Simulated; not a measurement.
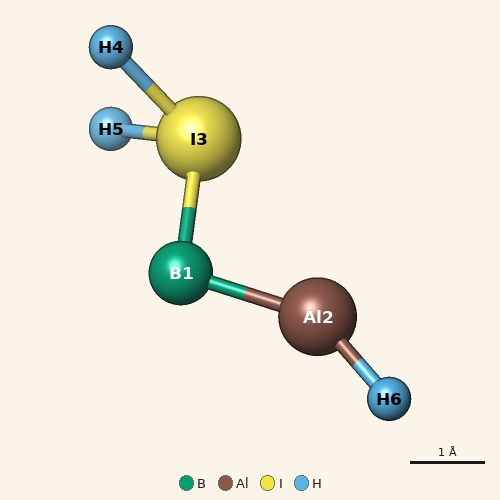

Orthographic view with a scale bar. The computed structure is the end point of a PBE-D4/def2-SVP optimisation. No frequency run is at hand to confirm it as a minimum.

Give an XYZ file in the frame of the picture: x to the right, y up, z towards the viewer, origin at the mean of the atomic positions.

```xyz
6
AlBH3I
B   -0.50  -0.76   0.42
Al   1.35  -1.35   0.76
I   -0.26   1.07  -0.60
H   -1.45   2.31   0.01
H   -1.45   1.20  -1.97
H    2.32  -2.47   1.38
```

Timing: the calculation behind this (6 atoms in its input) needed 28 s of wall time on 2 threads of Arm Neoverse V2. The host was shared, and the program was a development build.
